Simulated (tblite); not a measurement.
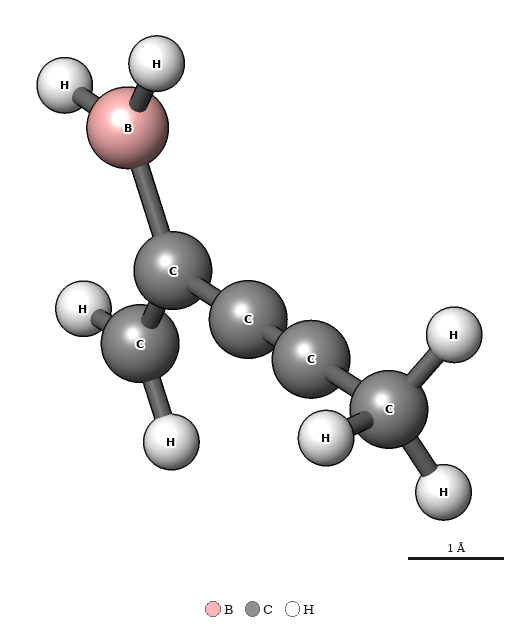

The structure as given in the input (ball-and-stick view, seen at a tilt). Bond lengths as drawn: B–C 1.58 Å, B–H 1.18 Å, C–C 1.21 to 1.47 Å and C–H 1.08 to 1.11 Å.

# Run report: C5H7B, geometry relaxation

- system: C5H7B, SMILES BC(=C)C#CC
- method: GFN2-xTB geometry optimisation, gas phase (tblite 0.8.0)

It belongs to a series of runs on one base structure; here: H on C replaced by propynyl.

### Input file
```
{"job": {"kind": "relax", "xc": "GFN2-xTB", "basis": "xTB"}, "charge": 0, "multiplicity": 1}
B      2.071300    -0.961400     0.751900
C      1.236900     0.125900    -0.039200
C      1.864100     1.104400    -0.679000
C     -0.195500     0.042400    -0.043300
C     -1.399500    -0.039400    -0.031600
C     -2.863500    -0.126700    -0.046900
H      1.506200    -1.825000     1.323700
H      3.250000    -0.911100     0.780900
H      2.940500     1.186900    -0.689100
H      1.280200     1.852900    -1.218500
H     -3.261300     0.408100    -0.931200
H     -3.264100     0.333500     0.882300
H     -3.169600    -1.190100    -0.077600
```

The first line tells a small driver script what to run in tblite; the rest is the geometry in Å.

Machine: 1 CPU thread, shared host.

Launched with:
```bash
OMP_NUM_THREADS=1 python <driver script> task.json out
```

### The program's output
```
step      E/eV     max force
  0    -418.97349    1.687
  1    -419.00774    1.126
  2    -419.02537    0.680
  3    -419.02689    1.302
  4    -419.03932    0.165
  5    -419.04132    0.149
  6    -419.04374    0.107
  7    -419.04480    0.105
  8    -419.04608    0.084
  9    -419.04657    0.057
 10    -419.04677    0.044
 11    -419.04687    0.040
 12    -419.04699    0.039
 13    -419.04709    0.038
 14    -419.04717    0.031
 15    -419.04722    0.021
 16    -419.04727    0.019
 17    -419.04731    0.019
 18    -419.04737    0.022
 19    -419.04742    0.020
 20    -419.04747    0.017
 21    -419.04751    0.018
 22    -419.04754    0.018
 23    -419.04757    0.012
 24    -419.04758    0.007
```

### Trajectory as extended XYZ (Å, eV, eV/Å), 17 of the 25 frames kept, from step=0 to step=24
```
13
Properties=species:S:1:pos:R:3:forces:R:3 step=0 energy=-418.97349
B     2.0713   -0.9614    0.7519   -0.3780   0.1000  -0.0750
C     1.2369    0.1259   -0.0392   -0.2000  -1.3700   0.9640
C     1.8641    1.1044   -0.6790   -0.0980   0.9830  -0.6930
C    -0.1955    0.0424   -0.0433    0.0980   0.0650  -0.0380
C    -1.3995   -0.0394   -0.0316   -0.2310   0.0100  -0.0690
C    -2.8635   -0.1267   -0.0469    0.3020   0.0200   0.1820
H     1.5062   -1.8250    1.3237    0.1410   0.1650  -0.1140
H     3.2500   -0.9111    0.7809   -0.3090   0.0570  -0.0640
H     2.9405    1.1869   -0.6891   -0.1630   0.0350  -0.0300
H     1.2802    1.8529   -1.2185    0.3870  -0.0690   0.0680
H    -3.2613    0.4081   -0.9312    0.1590  -0.3020   0.4950
H    -3.2641    0.3335    0.8823    0.1880  -0.2510  -0.5990
H    -3.1696   -1.1901   -0.0776    0.1060   0.5560  -0.0270
13
Properties=species:S:1:pos:R:3:forces:R:3 step=2 energy=-419.02537
B     2.0628   -0.9604    0.7511   -0.0430  -0.0590   0.0510
C     1.2381    0.1057   -0.0243   -0.1090   0.1900  -0.1140
C     1.8559    1.1125   -0.6854   -0.1530  -0.3910   0.2520
C    -0.1987    0.0429   -0.0437    0.6790  -0.0040   0.0350
C    -1.3984   -0.0388   -0.0334   -0.4610  -0.0240  -0.0260
C    -2.8553   -0.1261   -0.0433    0.2980   0.0070  -0.0280
H     1.5098   -1.8211    1.3210    0.0250   0.0030  -0.0070
H     3.2405   -0.9092    0.7789   -0.2580   0.0630  -0.0650
H     2.9361    1.1884   -0.6903   -0.2450   0.0420  -0.0390
H     1.2880    1.8547   -1.2193    0.0630   0.1480  -0.0980
H    -3.2571    0.4001   -0.9180    0.0760  -0.1140   0.2000
H    -3.2594    0.3273    0.8673    0.0640  -0.0400  -0.1450
H    -3.1668   -1.1758   -0.0784    0.0630   0.1790  -0.0170
13
Properties=species:S:1:pos:R:3:forces:R:3 step=3 energy=-419.02689
B     2.0583   -0.9618    0.7523   -0.0030   0.0120   0.0010
C     1.2400    0.1065   -0.0239   -0.4710  -0.4290   0.2850
C     1.8459    1.1005   -0.6781    0.3970   0.6350  -0.4190
C    -0.1906    0.0425   -0.0429   -0.8680  -0.1190   0.0530
C    -1.4029   -0.0387   -0.0348    1.2990   0.0840  -0.0140
C    -2.8453   -0.1256   -0.0425    0.0140  -0.0260  -0.0480
H     1.5121   -1.8191    1.3195   -0.0690  -0.1110   0.0690
H     3.2300   -0.9069    0.7764   -0.1100   0.0570  -0.0520
H     2.9291    1.1903   -0.6918   -0.3200  -0.0220   0.0010
H     1.2922    1.8604   -1.2230    0.1180  -0.1140   0.0800
H    -3.2534    0.3937   -0.9070   -0.0050   0.0570  -0.0790
H    -3.2558    0.3236    0.8570   -0.0050   0.0890   0.1350
H    -3.1640   -1.1649   -0.0791    0.0230  -0.1130  -0.0130
13
Properties=species:S:1:pos:R:3:forces:R:3 step=4 energy=-419.03932
B     2.0586   -0.9619    0.7525   -0.0830   0.0030   0.0030
C     1.2353    0.1042   -0.0224   -0.1060  -0.0390   0.0340
C     1.8493    1.1046   -0.6807   -0.0480   0.1290  -0.0910
C    -0.1934    0.0416   -0.0423    0.1280  -0.0440   0.0410
C    -1.3959   -0.0382   -0.0349    0.0420   0.0010  -0.0120
C    -2.8445   -0.1258   -0.0431    0.1380  -0.0010   0.0000
H     1.5115   -1.8202    1.3202   -0.0480  -0.0910   0.0570
H     3.2289   -0.9063    0.7759   -0.0830   0.0610  -0.0530
H     2.9260    1.1902   -0.6919   -0.1260  -0.0040  -0.0030
H     1.2930    1.8597   -1.2225    0.0800  -0.0360   0.0250
H    -3.2535    0.3942   -0.9077    0.0210   0.0400  -0.0540
H    -3.2559    0.3245    0.8585    0.0370   0.0530   0.0650
H    -3.1638   -1.1660   -0.0792    0.0470  -0.0720  -0.0130
13
Properties=species:S:1:pos:R:3:forces:R:3 step=6 energy=-419.04374
B     2.0519   -0.9626    0.7534   -0.0550  -0.0350   0.0270
C     1.2320    0.1036   -0.0210    0.0880   0.0540  -0.0270
C     1.8439    1.1061   -0.6821   -0.0420  -0.0530   0.0380
C    -0.1888    0.0384   -0.0395    0.0300  -0.0260   0.0250
C    -1.3901   -0.0379   -0.0360   -0.0820  -0.0100  -0.0020
C    -2.8357   -0.1258   -0.0429   -0.0550   0.0010   0.0010
H     1.5092   -1.8250    1.3231   -0.0360  -0.0430   0.0250
H     3.2206   -0.9018    0.7718   -0.0380   0.0430  -0.0360
H     2.9167    1.1905   -0.6925    0.0270  -0.0030   0.0030
H     1.2975    1.8609   -1.2233   -0.0570   0.0590  -0.0480
H    -3.2504    0.3944   -0.9072    0.0610   0.0190  -0.0210
H    -3.2517    0.3263    0.8588    0.0830   0.0150   0.0150
H    -3.1595   -1.1666   -0.0801    0.0770  -0.0220  -0.0010
13
Properties=species:S:1:pos:R:3:forces:R:3 step=8 energy=-419.04608
B     2.0442   -0.9654    0.7558    0.0100  -0.0260   0.0190
C     1.2326    0.1042   -0.0203   -0.0010  -0.0010   0.0040
C     1.8392    1.1070   -0.6829    0.0220  -0.0010   0.0060
C    -0.1863    0.0343   -0.0359   -0.0840   0.0000   0.0010
C    -1.3880   -0.0381   -0.0370   -0.0090  -0.0040   0.0030
C    -2.8327   -0.1257   -0.0429   -0.0430  -0.0010  -0.0070
H     1.5050   -1.8313    1.3268   -0.0230   0.0050  -0.0060
H     3.2120   -0.8958    0.7665   -0.0100   0.0040  -0.0060
H     2.9114    1.1905   -0.6927    0.0650   0.0060  -0.0010
H     1.2973    1.8647   -1.2264   -0.0700   0.0140  -0.0180
H    -3.2443    0.3959   -0.9084    0.0430   0.0010   0.0020
H    -3.2434    0.3287    0.8604    0.0570  -0.0080  -0.0050
H    -3.1513   -1.1686   -0.0808    0.0450   0.0110   0.0070
13
Properties=species:S:1:pos:R:3:forces:R:3 step=9 energy=-419.04657
B     2.0426   -0.9666    0.7567    0.0090  -0.0050   0.0030
C     1.2327    0.1045   -0.0201   -0.0320  -0.0100   0.0090
C     1.8387    1.1076   -0.6831    0.0230   0.0100  -0.0020
C    -0.1868    0.0333   -0.0350   -0.0560   0.0110  -0.0060
C    -1.3885   -0.0383   -0.0371    0.0070  -0.0020   0.0010
C    -2.8332   -0.1257   -0.0431   -0.0030  -0.0010  -0.0060
H     1.5034   -1.8329    1.3277   -0.0180   0.0140  -0.0110
H     3.2100   -0.8942    0.7652   -0.0020  -0.0080   0.0030
H     2.9118    1.1906   -0.6927    0.0350   0.0090  -0.0040
H     1.2956    1.8657   -1.2274   -0.0440  -0.0180   0.0060
H    -3.2420    0.3966   -0.9091    0.0250  -0.0030   0.0040
H    -3.2403    0.3293    0.8611    0.0340  -0.0090  -0.0050
H    -3.1484   -1.1693   -0.0808    0.0230   0.0110   0.0070
13
Properties=species:S:1:pos:R:3:forces:R:3 step=10 energy=-419.04677
B     2.0423   -0.9671    0.7571   -0.0030   0.0100  -0.0070
C     1.2323    0.1046   -0.0200   -0.0260  -0.0050   0.0060
C     1.8390    1.1078   -0.6831    0.0090   0.0040   0.0000
C    -0.1877    0.0333   -0.0348   -0.0110   0.0170  -0.0080
C    -1.3892   -0.0385   -0.0371    0.0070  -0.0010  -0.0010
C    -2.8336   -0.1258   -0.0433    0.0180   0.0000  -0.0030
H     1.5024   -1.8332    1.3278   -0.0150   0.0140  -0.0100
H     3.2095   -0.8939    0.7648    0.0000  -0.0120   0.0060
H     2.9129    1.1908   -0.6928    0.0040   0.0100  -0.0050
H     1.2939    1.8657   -1.2277   -0.0210  -0.0340   0.0180
H    -3.2408    0.3969   -0.9095    0.0110  -0.0020   0.0010
H    -3.2385    0.3294    0.8614    0.0180  -0.0060   0.0000
H    -3.1470   -1.1695   -0.0806    0.0090   0.0050   0.0050
13
Properties=species:S:1:pos:R:3:forces:R:3 step=12 energy=-419.04699
B     2.0418   -0.9669    0.7570   -0.0110   0.0090  -0.0060
C     1.2312    0.1048   -0.0198    0.0170   0.0070   0.0000
C     1.8395    1.1078   -0.6828   -0.0100  -0.0100   0.0070
C    -0.1887    0.0344   -0.0352    0.0350   0.0160  -0.0070
C    -1.3896   -0.0387   -0.0371    0.0050   0.0000  -0.0040
C    -2.8331   -0.1258   -0.0436    0.0130  -0.0010   0.0010
H     1.5008   -1.8324    1.3272   -0.0120   0.0090  -0.0080
H     3.2092   -0.8945    0.7650   -0.0050  -0.0100   0.0050
H     2.9139    1.1915   -0.6931   -0.0240   0.0070  -0.0040
H     1.2912    1.8637   -1.2268   -0.0050  -0.0230   0.0130
H    -3.2391    0.3970   -0.9097   -0.0010   0.0010  -0.0040
H    -3.2361    0.3291    0.8616    0.0020   0.0010   0.0060
H    -3.1454   -1.1694   -0.0802   -0.0030  -0.0070   0.0010
13
Properties=species:S:1:pos:R:3:forces:R:3 step=14 energy=-419.04717
B     2.0404   -0.9664    0.7567    0.0020  -0.0090   0.0080
C     1.2310    0.1051   -0.0193    0.0310   0.0030   0.0020
C     1.8392    1.1073   -0.6822   -0.0080  -0.0020   0.0000
C    -0.1880    0.0363   -0.0359    0.0220   0.0050  -0.0010
C    -1.3887   -0.0388   -0.0375    0.0090   0.0010  -0.0050
C    -2.8315   -0.1259   -0.0438   -0.0030  -0.0010   0.0030
H     1.4981   -1.8313    1.3261   -0.0130   0.0020  -0.0030
H     3.2078   -0.8954    0.7652   -0.0050  -0.0090   0.0040
H     2.9131    1.1927   -0.6938   -0.0100   0.0060  -0.0030
H     1.2882    1.8605   -1.2254   -0.0090   0.0080  -0.0070
H    -3.2372    0.3971   -0.9100   -0.0060  -0.0010   0.0000
H    -3.2331    0.3288    0.8620   -0.0050   0.0030   0.0040
H    -3.1436   -1.1696   -0.0798   -0.0060  -0.0060  -0.0020
13
Properties=species:S:1:pos:R:3:forces:R:3 step=15 energy=-419.04722
B     2.0399   -0.9665    0.7568    0.0070  -0.0120   0.0100
C     1.2315    0.1051   -0.0190    0.0170   0.0000   0.0030
C     1.8390    1.1073   -0.6822   -0.0010   0.0070  -0.0060
C    -0.1874    0.0370   -0.0361    0.0050  -0.0010   0.0020
C    -1.3880   -0.0388   -0.0377    0.0090   0.0010  -0.0040
C    -2.8309   -0.1260   -0.0437   -0.0020  -0.0010   0.0020
H     1.4970   -1.8310    1.3258   -0.0140  -0.0020   0.0000
H     3.2072   -0.8959    0.7653    0.0010  -0.0100   0.0050
H     2.9124    1.1933   -0.6941    0.0020   0.0080  -0.0040
H     1.2872    1.8598   -1.2251   -0.0110   0.0140  -0.0110
H    -3.2368    0.3971   -0.9101   -0.0050  -0.0030   0.0040
H    -3.2323    0.3289    0.8623   -0.0040   0.0010   0.0000
H    -3.1432   -1.1698   -0.0798   -0.0040  -0.0010  -0.0020
13
Properties=species:S:1:pos:R:3:forces:R:3 step=16 energy=-419.04727
B     2.0398   -0.9667    0.7570    0.0070  -0.0100   0.0090
C     1.2322    0.1052   -0.0187    0.0010  -0.0010   0.0020
C     1.8388    1.1074   -0.6822    0.0030   0.0120  -0.0090
C    -0.1867    0.0375   -0.0363   -0.0070  -0.0060   0.0040
C    -1.3873   -0.0388   -0.0380    0.0070   0.0000  -0.0030
C    -2.8305   -0.1260   -0.0437    0.0020  -0.0010   0.0010
H     1.4958   -1.8308    1.3255   -0.0140  -0.0050   0.0020
H     3.2068   -0.8965    0.7655    0.0070  -0.0110   0.0070
H     2.9120    1.1938   -0.6944    0.0100   0.0100  -0.0050
H     1.2862    1.8594   -1.2251   -0.0090   0.0130  -0.0110
H    -3.2366    0.3970   -0.9101   -0.0040  -0.0050   0.0070
H    -3.2319    0.3289    0.8624   -0.0020  -0.0010  -0.0040
H    -3.1430   -1.1700   -0.0797   -0.0010   0.0040  -0.0010
13
Properties=species:S:1:pos:R:3:forces:R:3 step=18 energy=-419.04737
B     2.0398   -0.9678    0.7581   -0.0020   0.0040  -0.0020
C     1.2341    0.1055   -0.0182   -0.0210   0.0040  -0.0040
C     1.8385    1.1083   -0.6829    0.0060   0.0110  -0.0070
C    -0.1852    0.0383   -0.0363   -0.0130  -0.0140   0.0080
C    -1.3859   -0.0388   -0.0387   -0.0040  -0.0010   0.0010
C    -2.8295   -0.1262   -0.0435    0.0080   0.0000  -0.0010
H     1.4923   -1.8305    1.3250   -0.0080  -0.0070   0.0040
H     3.2066   -0.8988    0.7667    0.0110  -0.0150   0.0100
H     2.9117    1.1959   -0.6955    0.0080   0.0150  -0.0090
H     1.2834    1.8593   -1.2256    0.0050   0.0020  -0.0020
H    -3.2365    0.3966   -0.9097    0.0000  -0.0030   0.0060
H    -3.2310    0.3289    0.8626    0.0040  -0.0040  -0.0060
H    -3.1426   -1.1701   -0.0797    0.0050   0.0080   0.0010
13
Properties=species:S:1:pos:R:3:forces:R:3 step=20 energy=-419.04747
B     2.0396   -0.9686    0.7590   -0.0090   0.0110  -0.0080
C     1.2352    0.1063   -0.0180   -0.0060   0.0050  -0.0060
C     1.8384    1.1097   -0.6837   -0.0010  -0.0020   0.0030
C    -0.1842    0.0383   -0.0359    0.0010  -0.0110   0.0060
C    -1.3848   -0.0389   -0.0395   -0.0090  -0.0010   0.0040
C    -2.8282   -0.1264   -0.0435   -0.0010   0.0010  -0.0010
H     1.4880   -1.8305    1.3247    0.0050   0.0040  -0.0020
H     3.2071   -0.9025    0.7687   -0.0030  -0.0140   0.0100
H     2.9118    1.1991   -0.6972   -0.0060   0.0120  -0.0080
H     1.2806    1.8592   -1.2263    0.0160  -0.0040   0.0030
H    -3.2364    0.3960   -0.9089    0.0010   0.0030  -0.0040
H    -3.2297    0.3287    0.8624    0.0050  -0.0010   0.0020
H    -3.1419   -1.1699   -0.0795    0.0070  -0.0030   0.0030
13
Properties=species:S:1:pos:R:3:forces:R:3 step=21 energy=-419.04751
B     2.0393   -0.9687    0.7591   -0.0060   0.0070  -0.0060
C     1.2353    0.1067   -0.0181    0.0050   0.0020  -0.0030
C     1.8384    1.1102   -0.6839   -0.0040  -0.0060   0.0050
C    -0.1839    0.0380   -0.0355    0.0060  -0.0060   0.0020
C    -1.3845   -0.0389   -0.0396   -0.0060   0.0000   0.0040
C    -2.8277   -0.1265   -0.0435   -0.0070   0.0000  -0.0010
H     1.4865   -1.8305    1.3245    0.0090   0.0090  -0.0050
H     3.2072   -0.9042    0.7697   -0.0110  -0.0120   0.0080
H     2.9118    1.2007   -0.6981   -0.0090   0.0080  -0.0050
H     1.2800    1.8592   -1.2265    0.0140   0.0000   0.0010
H    -3.2363    0.3958   -0.9086    0.0010   0.0050  -0.0080
H    -3.2290    0.3286    0.8624    0.0030   0.0010   0.0060
H    -3.1414   -1.1698   -0.0794    0.0050  -0.0080   0.0020
13
Properties=species:S:1:pos:R:3:forces:R:3 step=22 energy=-419.04754
B     2.0388   -0.9686    0.7591   -0.0020   0.0010  -0.0020
C     1.2354    0.1070   -0.0182    0.0110  -0.0020   0.0000
C     1.8383    1.1106   -0.6841   -0.0040  -0.0060   0.0050
C    -0.1837    0.0375   -0.0351    0.0050  -0.0010  -0.0020
C    -1.3843   -0.0390   -0.0397   -0.0010   0.0010   0.0030
C    -2.8273   -0.1266   -0.0435   -0.0100   0.0000   0.0000
H     1.4854   -1.8302    1.3243    0.0090   0.0120  -0.0060
H     3.2070   -0.9060    0.7708   -0.0150  -0.0080   0.0060
H     2.9115    1.2023   -0.6990   -0.0070   0.0030  -0.0020
H     1.2798    1.8591   -1.2267    0.0080   0.0040  -0.0020
H    -3.2362    0.3957   -0.9086    0.0010   0.0050  -0.0080
H    -3.2284    0.3285    0.8624    0.0010   0.0020   0.0080
H    -3.1408   -1.1699   -0.0792    0.0030  -0.0100   0.0020
13
Properties=species:S:1:pos:R:3:forces:R:3 step=24 energy=-419.04758
B     2.0383   -0.9685    0.7591    0.0020  -0.0030   0.0010
C     1.2359    0.1073   -0.0183    0.0030  -0.0030   0.0000
C     1.8381    1.1110   -0.6843   -0.0010   0.0010  -0.0010
C    -0.1833    0.0369   -0.0348   -0.0010   0.0040  -0.0050
C    -1.3840   -0.0390   -0.0397    0.0020   0.0010   0.0010
C    -2.8272   -0.1267   -0.0435   -0.0020  -0.0010   0.0010
H     1.4843   -1.8296    1.3238    0.0000   0.0040  -0.0010
H     3.2062   -0.9084    0.7722   -0.0040  -0.0020   0.0020
H     2.9110    1.2042   -0.7001    0.0000  -0.0030   0.0030
H     1.2798    1.8594   -1.2271   -0.0010   0.0060  -0.0030
H    -3.2360    0.3958   -0.9088    0.0020   0.0000  -0.0010
H    -3.2275    0.3285    0.8628   -0.0010   0.0000   0.0030
H    -3.1400   -1.1703   -0.0790    0.0010  -0.0030   0.0010
```

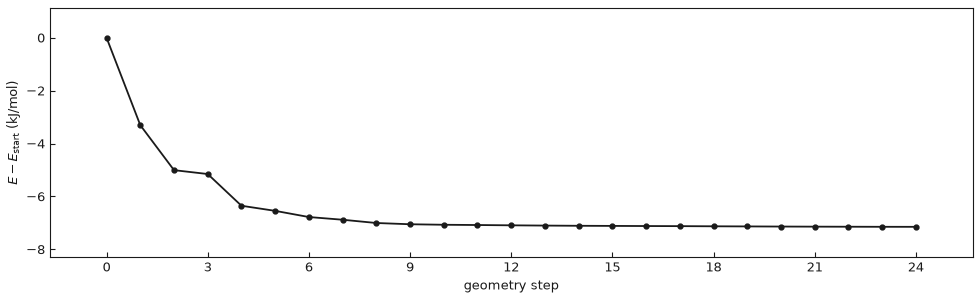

Progress of the relaxation, step by step (steps are counted from 0).

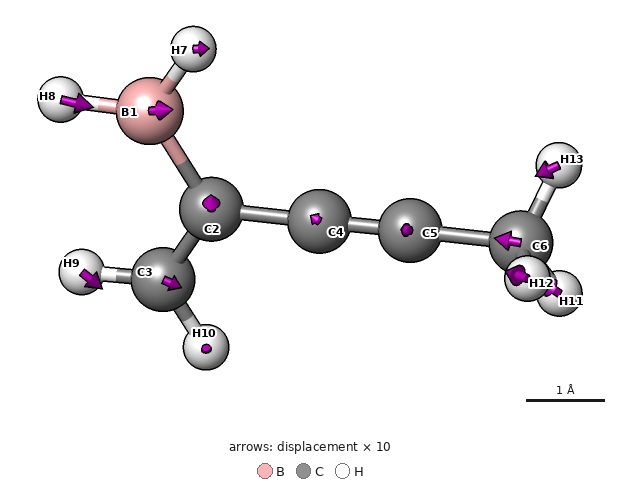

The starting structure with the displacements as pink arrows, magnified 10 times (ball-and-stick view, seen at a tilt). The two geometries are laid on each other by the best rigid fit. The energy falls by 7.15 kJ/mol in 24 geometry steps. The largest force component goes from 1.4 to 0.006 eV/Å. H8 moves most after the best rigid fit: 0.045 Å. By element the largest moves are H 0.045 Å, C 0.036 Å, B 0.035 Å. Among the contacts that change: B1–C2 1.582 → 1.551 Å, C5–C6 1.467 → 1.446 Å, C2–C3 1.327 → 1.347 Å, C6–H11 1.107 → 1.090 Å. Among the angles that change: C2–C3–H10 119.4° → 122.3°, C3–C2–C4 120.9° → 118.5°, B1–C2–C3 119.9° → 122.2°. (Atoms are counted from 1 in the order of the input.)

### Summary

```tsv
quantity	value
outcome	converged
total energy	−419.0476 eV
peak memory	0.18 GiB
```

Run time: the GFN2-xTB geometry optimisation behind this (13 atoms in its input) took 0.16 s of wall time on one thread of Arm Neoverse N1. The machine was shared with other jobs.
